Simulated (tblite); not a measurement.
Geometry relaxation, with input and output: C4H11BO2Si

- system: C4H11BO2Si
- method: GFN2-xTB geometry optimisation, gas phase (tblite 0.8.0)

It belongs to a series of runs on one base structure; here: H on C replaced by OC2H5.

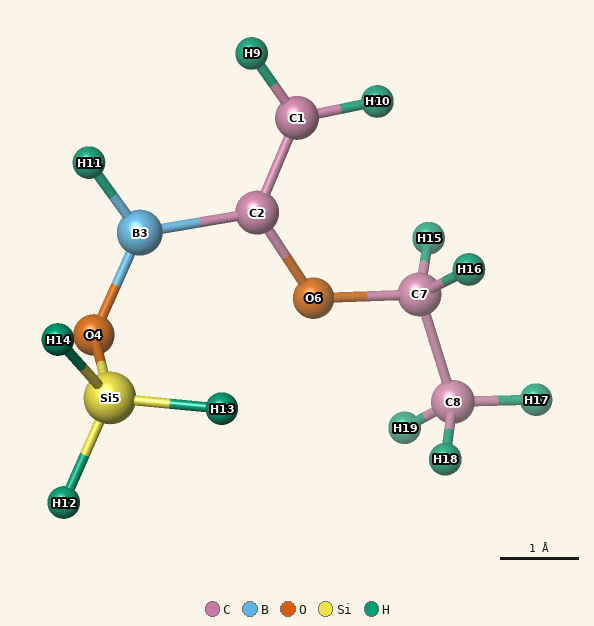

The structure as given in the input (ball-and-stick view, seen at a tilt; atoms are numbered from 1 in the order of the input).

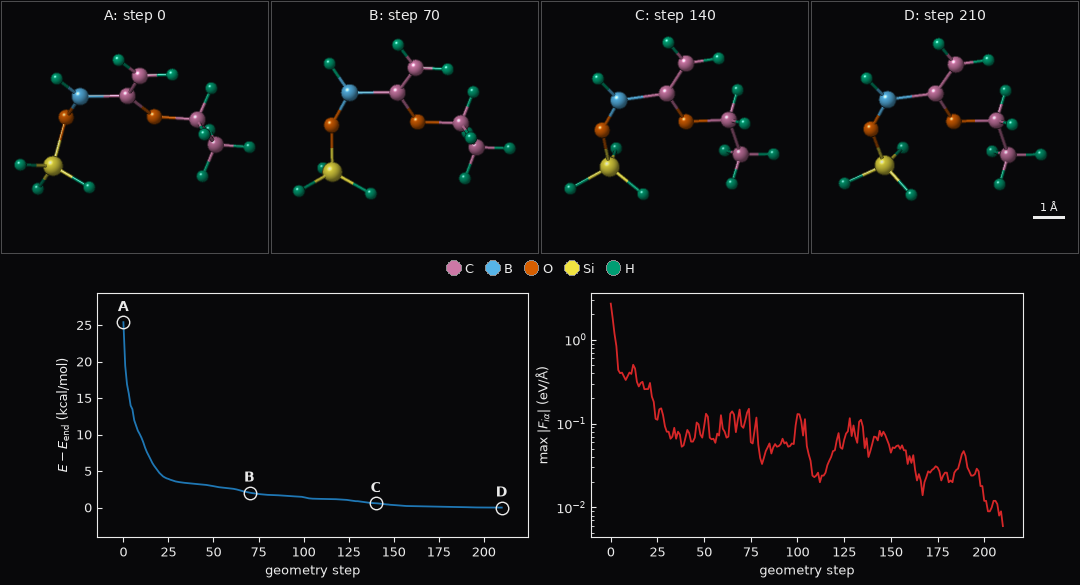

Frames of the relaxation (ball-and-stick view, seen at a tilt) above the curves, on which the letters mark them (steps are counted from 0).

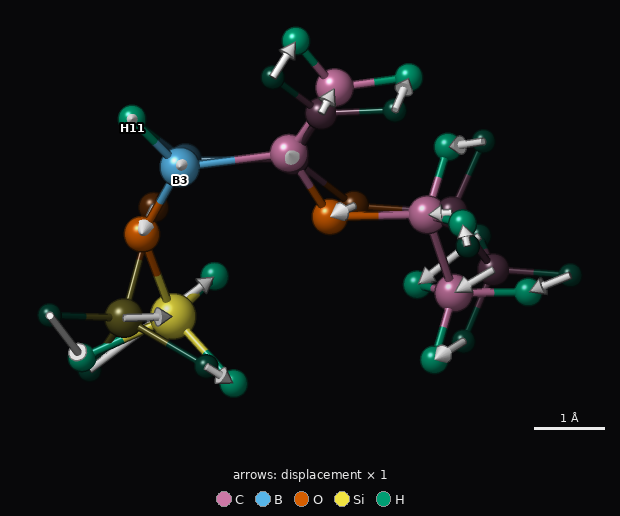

Start (faint) and end (solid) with the displacements as white arrows, at true length (ball-and-stick view, seen at a tilt). The two geometries are laid on each other by the best rigid fit. H12 moves most after the best rigid fit: 2.27 Å. By element the largest moves are H 2.27 Å, O 1.25 Å, Si 0.78 Å, B 0.71 Å, C 0.67 Å. Distances before and after: B3–O4 1.448 → 1.317 Å, O4–Si5 1.710 → 1.630 Å, C2–O6 1.408 → 1.366 Å, C8–H17 1.116 → 1.087 Å. Among the angles that change: B3–O4–Si5 106.7° → 139.6°, O4–Si5–H14 110.3° → 100.2°, B3–C2–O6 117.1° → 111.1°. Over 210 geometry steps the energy falls by 25.4 kcal/mol. Largest force component: 2.7 eV/Å at the start, 0.006 eV/Å at the end. (Atoms are counted from 1 in the order of the input.)

The input that produced these results follows, with the program's output.

## Input file
```
{"job": {"kind": "relax", "xc": "GFN2-xTB", "basis": "xTB"}, "charge": 0, "multiplicity": 1}
C     -0.322800     2.279000     0.241800
C      0.207300     1.072600     0.382900
B      1.771000     0.926200     0.599100
O      2.363700    -0.380600     0.793800
Si     2.857000    -0.930100    -0.748300
O     -0.553400    -0.112400     0.371500
C     -1.959200    -0.165300     0.177400
C     -2.410600    -1.613200     0.214000
H      0.285800     3.172800     0.260800
H     -1.398900     2.412800     0.104700
H      2.440300     1.893700     0.648600
H      3.488500    -2.251900    -0.627100
H      1.684700    -1.048900    -1.633200
H      3.837100     0.009600    -1.337700
H     -2.477200     0.400000     0.994300
H     -2.226500     0.277400    -0.790600
H     -3.514600    -1.664800     0.061800
H     -1.915500    -2.195300    -0.598900
H     -2.166300    -2.072300     1.196100
```

The first line tells a small driver script what to run in tblite; the rest is the geometry in Å.

Command:
```bash
OMP_NUM_THREADS=1 python <driver script> task.json out
```

## Log
```
step      E/eV     max force
  0    -688.60216    3.313
  1    -688.86103    2.035
  2    -688.97126    1.411
  3    -689.02710    0.903
  4    -689.09739    0.525
  5    -689.11974    0.475
  6    -689.18500    0.501
  7    -689.21672    0.429
  8    -689.24665    0.382
  9    -689.26629    0.412
 10    -689.28826    0.440
 11    -689.31508    0.405
 12    -689.34699    0.518
 13    -689.37356    0.492
 14    -689.39402    0.401
 15    -689.41566    0.373
 16    -689.43760    0.400
 17    -689.45483    0.321
 18    -689.46963    0.259
 19    -689.48398    0.276
 20    -689.49830    0.350
 21    -689.50876    0.361
 22    -689.51871    0.227
 23    -689.52506    0.195
 24    -689.53043    0.159
 25    -689.53382    0.163
 26    -689.53836    0.157
 27    -689.54197    0.171
 28    -689.54576    0.163
 29    -689.54877    0.118
 30    -689.55102    0.099
 31    -689.55266    0.098
 32    -689.55421    0.091
 33    -689.55567    0.093
 34    -689.55701    0.093
 35    -689.55815    0.073
 36    -689.55928    0.085
 37    -689.56036    0.089
 38    -689.56135    0.074
 39    -689.56226    0.062
 40    -689.56326    0.072
 41    -689.56439    0.090
 42    -689.56550    0.087
 43    -689.56642    0.072
 44    -689.56721    0.067
 45    -689.56815    0.076
 46    -689.56949    0.119
 47    -689.57119    0.123
 48    -689.57290    0.108
 49    -689.57467    0.089
 50    -689.57678    0.113
 51    -689.57903    0.138
 52    -689.58121    0.138
 53    -689.58292    0.100
 54    -689.58404    0.065
 55    -689.58482    0.066
 56    -689.58565    0.068
 57    -689.58680    0.084
 58    -689.58822    0.080
 59    -689.58968    0.131
 60    -689.59096    0.094
 61    -689.59240    0.090
 62    -689.59452    0.082
 63    -689.59679    0.099
 64    -689.59979    0.144
 65    -689.60290    0.150
 66    -689.60591    0.136
 67    -689.60854    0.094
 68    -689.61072    0.132
 69    -689.61298    0.158
 70    -689.61525    0.104
 71    -689.61716    0.095
 72    -689.61872    0.116
 73    -689.62027    0.141
 74    -689.62192    0.151
 75    -689.62339    0.078
 76    -689.62456    0.066
 77    -689.62562    0.086
 78    -689.62675    0.122
 79    -689.62775    0.067
 80    -689.62838    0.053
 81    -689.62873    0.039
 82    -689.62902    0.041
 83    -689.62940    0.049
 84    -689.62989    0.058
 85    -689.63046    0.068
 86    -689.63104    0.063
 87    -689.63160    0.052
 88    -689.63221    0.058
 89    -689.63296    0.065
 90    -689.63385    0.062
 91    -689.63469    0.071
 92    -689.63540    0.084
 93    -689.63609    0.078
 94    -689.63684    0.076
 95    -689.63754    0.071
 96    -689.63807    0.061
 97    -689.63851    0.067
 98    -689.63910    0.070
 99    -689.64016    0.114
100    -689.64201    0.160
101    -689.64453    0.164
102    -689.64718    0.119
103    -689.64927    0.088
104    -689.65030    0.115
105    -689.65115    0.063
106    -689.65156    0.047
107    -689.65187    0.037
108    -689.65211    0.031
109    -689.65233    0.024
110    -689.65252    0.025
111    -689.65269    0.029
112    -689.65284    0.025
113    -689.65301    0.028
114    -689.65318    0.026
115    -689.65337    0.027
116    -689.65359    0.036
117    -689.65389    0.042
118    -689.65431    0.048
119    -689.65491    0.049
120    -689.65564    0.050
121    -689.65635    0.070
122    -689.65659    0.084
123    -689.65761    0.070
124    -689.65840    0.056
125    -689.66033    0.065
126    -689.66163    0.096
127    -689.66309    0.100
128    -689.66487    0.132
129    -689.66605    0.071
130    -689.66600    0.137
131    -689.66755    0.077
132    -689.66845    0.059
133    -689.67061    0.110
134    -689.67204    0.123
135    -689.67352    0.102
136    -689.67545    0.060
137    -689.67622    0.080
138    -689.67677    0.054
139    -689.67727    0.055
140    -689.67799    0.062
141    -689.67893    0.079
142    -689.67986    0.090
143    -689.68110    0.064
144    -689.68221    0.086
145    -689.68391    0.076
146    -689.68517    0.090
147    -689.68592    0.089
148    -689.68742    0.070
149    -689.68807    0.068
150    -689.68888    0.056
151    -689.68958    0.057
152    -689.69047    0.062
153    -689.69144    0.077
154    -689.69236    0.057
155    -689.69340    0.076
156    -689.69422    0.069
157    -689.69467    0.060
158    -689.69491    0.051
159    -689.69519    0.036
160    -689.69570    0.056
161    -689.69618    0.050
162    -689.69649    0.054
163    -689.69669    0.032
164    -689.69684    0.027
165    -689.69698    0.026
166    -689.69707    0.022
167    -689.69715    0.018
168    -689.69723    0.021
169    -689.69735    0.027
170    -689.69750    0.033
171    -689.69768    0.035
172    -689.69791    0.035
173    -689.69822    0.039
174    -689.69859    0.034
175    -689.69895    0.034
176    -689.69923    0.032
177    -689.69944    0.026
178    -689.69961    0.028
179    -689.69978    0.031
180    -689.69995    0.030
181    -689.70010    0.026
182    -689.70023    0.021
183    -689.70034    0.023
184    -689.70047    0.030
185    -689.70062    0.030
186    -689.70079    0.031
187    -689.70097    0.036
188    -689.70117    0.043
189    -689.70142    0.047
190    -689.70174    0.042
191    -689.70209    0.034
192    -689.70239    0.030
193    -689.70260    0.028
194    -689.70280    0.026
195    -689.70303    0.033
196    -689.70327    0.037
197    -689.70344    0.029
198    -689.70354    0.018
199    -689.70362    0.019
200    -689.70369    0.016
201    -689.70375    0.013
202    -689.70378    0.011
203    -689.70380    0.011
204    -689.70383    0.011
205    -689.70385    0.013
206    -689.70387    0.012
207    -689.70389    0.012
208    -689.70391    0.010
209    -689.70393    0.010
210    -689.70394    0.006
```

## Trajectory as extended XYZ (Å, eV, eV/Å), 6 of the 211 frames kept, from step=0 to step=210
```
19
Properties=species:S:1:pos:R:3:forces:R:3 step=0 energy=-688.60216
C    -0.3228    2.2790    0.2418   -0.9220   0.7730  -0.1660
C     0.2073    1.0726    0.3829   -0.2320  -1.5200   0.1700
B     1.7710    0.9262    0.5991    0.3080  -2.1840   0.8570
O     2.3637   -0.3806    0.7938   -0.3210   1.9050  -2.6910
Si    2.8570   -0.9301   -0.7483   -0.3110   0.0570   1.1510
O    -0.5534   -0.1124    0.3715    0.9350   0.4620   0.0030
C    -1.9592   -0.1653    0.1774    0.0860   0.7060   0.4730
C    -2.4106   -1.6132    0.2140   -0.2050  -0.7610  -0.0770
H     0.2858    3.1728    0.2608   -0.1680  -0.2780  -0.0030
H    -1.3989    2.4128    0.1047    0.4370   0.1140   0.0280
H     2.4403    1.8937    0.6486   -0.0610  -0.2330   0.0210
H     3.4885   -2.2519   -0.6271   -0.1560   0.2670   0.3770
H     1.6847   -1.0489   -1.6332    0.1380   0.0810   0.0970
H     3.8371    0.0096   -1.3377   -0.1860  -0.0980   0.1140
H    -2.4772    0.4000    0.9943    0.2640  -0.1760  -0.4490
H    -2.2265    0.2774   -0.7906    0.0020   0.1220   0.0000
H    -3.5146   -1.6648    0.0618    0.8500   0.0570   0.1220
H    -1.9155   -2.1953   -0.5989   -0.3450   0.4250   0.7030
H    -2.1663   -2.0723    1.1961   -0.1140   0.2820  -0.7310
19
Properties=species:S:1:pos:R:3:forces:R:3 step=42 energy=-689.56550
C    -0.4750    2.2780    0.3398    0.0070  -0.0120  -0.0110
C     0.1434    1.0969    0.4424    0.0140   0.0210  -0.0010
B     1.7161    1.0286    0.6576   -0.0070   0.0370   0.0010
O     2.4706    0.1357    0.0645   -0.0080   0.0140   0.0020
Si    2.8748   -1.0371   -0.9650   -0.0060  -0.0310   0.0230
O    -0.4751   -0.1193    0.3399   -0.0390   0.0770   0.0140
C    -1.8804   -0.1399    0.1671   -0.0080  -0.0010  -0.0300
C    -2.3509   -1.5861    0.2097    0.0070   0.0170  -0.0150
H     0.1066    3.1792    0.4191   -0.0390  -0.0380   0.0600
H    -1.5279    2.4085    0.1503    0.0410  -0.0090  -0.0180
H     2.2348    1.8277    1.3555   -0.0200   0.0000  -0.0270
H     3.2806   -2.1387   -0.0950   -0.0350  -0.0180  -0.0180
H     1.7901   -1.3955   -1.8789   -0.0360  -0.0300   0.0240
H     3.9944   -0.4718   -1.7194    0.0140   0.0210  -0.0100
H    -2.3693    0.4411    0.9645    0.0660  -0.0450  -0.0160
H    -2.1442    0.3183   -0.7978    0.0160  -0.0110   0.0030
H    -3.4250   -1.6266    0.0471    0.0030   0.0000   0.0350
H    -1.8578   -2.1651   -0.5667    0.0340   0.0130   0.0180
H    -2.1156   -2.0247    1.1762   -0.0040  -0.0050  -0.0320
19
Properties=species:S:1:pos:R:3:forces:R:3 step=84 energy=-689.62989
C    -0.5243    2.3598    0.5591    0.0010   0.0030  -0.0170
C     0.1870    1.2370    0.4201    0.0070  -0.0190  -0.0050
B     1.7615    1.2022    0.5579    0.0300   0.0070   0.0080
O     2.4548    0.2054    0.0567   -0.0090  -0.0150  -0.0210
Si    2.5025   -1.1658   -0.8043    0.0520   0.0100   0.0240
O    -0.3363    0.0134    0.1137   -0.0280  -0.0160  -0.0080
C    -1.7369   -0.1365   -0.0052   -0.0170  -0.0060   0.0230
C    -2.0519   -1.6240    0.0602   -0.0030   0.0130  -0.0100
H    -0.0143    3.2699    0.8119   -0.0160   0.0150   0.0120
H    -1.5896    2.4288    0.4185   -0.0060   0.0280  -0.0030
H     2.3249    2.0763    1.1092    0.0150   0.0050  -0.0160
H     2.8970   -2.1832    0.1699   -0.0090   0.0210   0.0100
H     1.2599   -1.5289   -1.4785   -0.0180   0.0060  -0.0160
H     3.5535   -0.8706   -1.7835   -0.0170  -0.0190   0.0080
H    -2.2402    0.3866    0.8193    0.0010  -0.0180   0.0000
H    -2.0828    0.2971   -0.9562    0.0110  -0.0050   0.0480
H    -3.1273   -1.7815    0.0318    0.0210   0.0120  -0.0160
H    -1.5916   -2.1432   -0.7763    0.0020  -0.0020   0.0220
H    -1.6557   -2.0336    0.9867   -0.0150  -0.0210  -0.0420
19
Properties=species:S:1:pos:R:3:forces:R:3 step=126 energy=-689.66163
C    -0.5489    2.3823    0.6466    0.0220  -0.0720   0.0020
C     0.1980    1.3013    0.3876   -0.0530   0.0510  -0.0530
B     1.7728    1.3525    0.2591    0.0180  -0.0010   0.0210
O     2.4361    0.2962   -0.1574   -0.0040   0.0360   0.0110
Si    2.3866   -1.2493   -0.6469    0.0240   0.0430  -0.0440
O    -0.2845    0.0434    0.1620   -0.0760  -0.0150   0.0290
C    -1.6806   -0.1755    0.1977   -0.0040   0.0700   0.0130
C    -1.9529   -1.6284   -0.1603    0.0110  -0.0050  -0.0160
H    -0.0562    3.3253    0.7978   -0.0080  -0.0210   0.0060
H    -1.6258    2.3980    0.7162    0.0700  -0.0660  -0.0050
H     2.3595    2.3347    0.5363    0.0110  -0.0180  -0.0170
H     2.4364   -2.0559    0.5720   -0.0010   0.0080  -0.0190
H     1.2304   -1.5913   -1.4752    0.0240   0.0310   0.0200
H     3.6149   -1.3177   -1.4498   -0.0420  -0.0440   0.0490
H    -2.0646    0.0552    1.2025   -0.0170  -0.0110  -0.0220
H    -2.1775    0.4934   -0.5211    0.0100  -0.0300  -0.0030
H    -3.0233   -1.7931   -0.2532    0.0040   0.0090   0.0180
H    -1.4734   -1.8694   -1.1055   -0.0180   0.0110  -0.0050
H    -1.5568   -2.2925    0.6027    0.0280   0.0240   0.0140
19
Properties=species:S:1:pos:R:3:forces:R:3 step=168 energy=-689.69723
C    -0.5137    2.3270    0.7814    0.0080   0.0000   0.0040
C     0.2293    1.3356    0.2813    0.0090  -0.0040  -0.0070
B     1.7783    1.4573   -0.0101   -0.0040  -0.0020   0.0050
O     2.4562    0.3735   -0.3259   -0.0010  -0.0070   0.0010
Si    2.2249   -1.2302   -0.5039    0.0000  -0.0040  -0.0090
O    -0.2361    0.0840   -0.0114    0.0120  -0.0040   0.0080
C    -1.5980   -0.2127    0.2130   -0.0080  -0.0080  -0.0070
C    -1.8762   -1.6266   -0.2729    0.0200   0.0000   0.0050
H    -0.0528    3.2776    0.9729   -0.0030   0.0050   0.0010
H    -1.5606    2.2466    1.0208   -0.0130   0.0140  -0.0050
H     2.3347    2.4901    0.0628   -0.0050  -0.0030   0.0010
H     1.7611   -1.8102    0.7557   -0.0110  -0.0010  -0.0100
H     1.3296   -1.5077   -1.6222   -0.0010   0.0040  -0.0100
H     3.5942   -1.6585   -0.8047    0.0000  -0.0020   0.0060
H    -1.8251   -0.1249    1.2853   -0.0040  -0.0010   0.0080
H    -2.2268    0.5044   -0.3336   -0.0100   0.0030   0.0000
H    -2.9143   -1.8828   -0.0781    0.0030  -0.0040  -0.0080
H    -1.6846   -1.7004   -1.3398    0.0000   0.0090   0.0010
H    -1.2301   -2.3332    0.2404    0.0100   0.0080   0.0160
19
Properties=species:S:1:pos:R:3:forces:R:3 step=210 energy=-689.70394
C    -0.5302    2.3605    0.7158    0.0030  -0.0020   0.0010
C     0.2371    1.3355    0.3339   -0.0010   0.0010   0.0000
B     1.8035    1.4244    0.1402   -0.0050  -0.0030   0.0000
O     2.4613    0.3478   -0.2367    0.0000  -0.0030  -0.0020
Si    2.1772   -1.2134   -0.6108   -0.0020  -0.0010  -0.0020
O    -0.2213    0.0770    0.0631   -0.0010   0.0010   0.0010
C    -1.5983   -0.2043    0.1974    0.0040   0.0020   0.0000
C    -1.8267   -1.6595   -0.1784   -0.0020  -0.0020  -0.0010
H    -0.0719    3.3133    0.9033   -0.0010   0.0000   0.0020
H    -1.5975    2.3091    0.8536    0.0000   0.0000   0.0030
H     2.3866    2.4268    0.3288    0.0010   0.0050  -0.0010
H     1.6548   -1.9278    0.5512    0.0000   0.0000   0.0010
H     1.3099   -1.3135   -1.7816    0.0020   0.0010   0.0000
H     3.5383   -1.6553   -0.9297    0.0020   0.0000   0.0020
H    -1.9144   -0.0229    1.2351    0.0000   0.0020  -0.0040
H    -2.1797    0.4564   -0.4619    0.0000  -0.0010   0.0000
H    -2.8777   -1.9107   -0.0624    0.0040   0.0000  -0.0010
H    -1.5304   -1.8289   -1.2098    0.0020   0.0000   0.0030
H    -1.2305   -2.3052    0.4602   -0.0060   0.0000   0.0000
```

## Summary

| quantity | value |
| --- | --- |
| outcome | converged |
| total energy | −689.7039 eV |
| hardware | 1 CPU thread, shared host |
| wall time | 2.7 s |
| peak memory | 0.18 GiB |

Hardware: one thread of Arm Neoverse N1. The machine was shared with other jobs.
